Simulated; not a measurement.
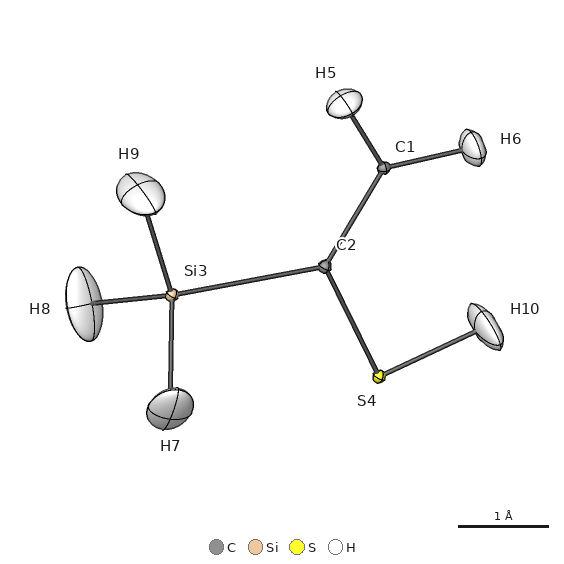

Displacement ellipsoids at the 50 % level, from the internal vibrations of the free molecule (harmonic, no overall translation or rotation; no half-axis is drawn under 0.075 Å). Vibrations computed with RKS PBE0-D4/def2-TZVP. Temperature: 0 K (zero-point motion alone).

Which atom has the largest mean-square displacement?

Answer. H7, H8, with U_eq = 0.0359 Å².

Does H10 move more along its bond or across it?

Answer. Across it: the root-mean-square amplitude is 0.082 Å along the bond and up to 0.267 Å across, since bending and torsion are softer than stretching.

Give the displacement parameters, one line for each set of equivalent atoms.

```csv
atom,U_eq (Å²),rms amplitudes (Å)
C1,0.0017,"0.035, 0.040, 0.046"
C2,0.0020,"0.037, 0.041, 0.055"
Si3,0.00059,"0.012, 0.023, 0.033"
S4,0.00059,"0.017, 0.019, 0.033"
H5,0.0152,"0.080, 0.136, 0.143"
H6,0.0165,"0.083, 0.134, 0.156"
"H7, H8",0.0359,"0.086, 0.162, 0.272"
H9,0.0347,"0.090, 0.157, 0.267"
H10,0.0326,"0.082, 0.140, 0.267"
```

Timing: the PBE0-D4/def2-TZVP vibrational analysis behind this (10 atoms in its input) needed 2.9 min of wall time on 2 threads of Arm Neoverse V2. Launch command: `dft run in.yaml --threads 2 --pin off --events-out ev --progress --plain --max-ram 4352MiB`. The host was shared, so the time is rough. The program was a development build.
